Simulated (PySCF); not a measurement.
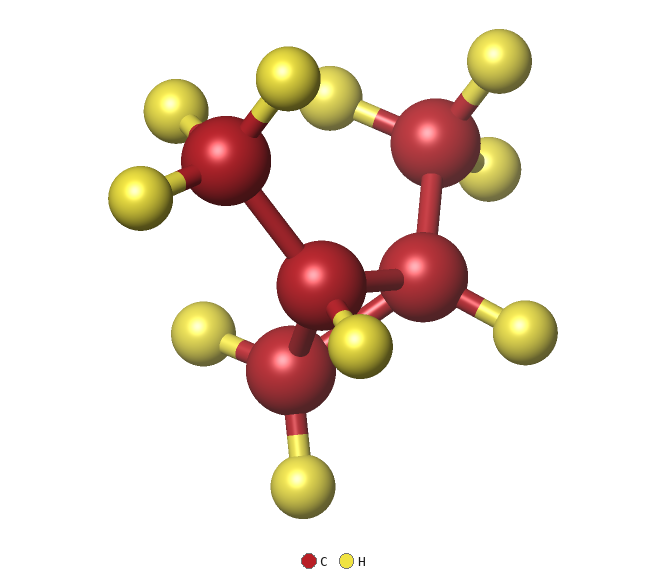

The computed structure is the end point of a GFN2-xTB optimisation. No frequency run is at hand to confirm it as a minimum. Properties computed with ωB97X-D/def2-SVPD, gas phase (PySCF 2.14.0). Excitations: vertical, linear response.

What is the mean static polarisability?

58.6 bohr³.

Give the LUMO energy (Kohn–Sham orbital) at this level.

2.53 eV.

What is the lowest vertical singlet excitation?

7.83 eV.

What is the HOMO energy (Kohn–Sham orbital)?

−9.52 eV.

Cost: the TDDFT wB97X-D/def2-SVPD run behind this (15 atoms in its input) took 21 s of wall time on one thread (processor not recorded).
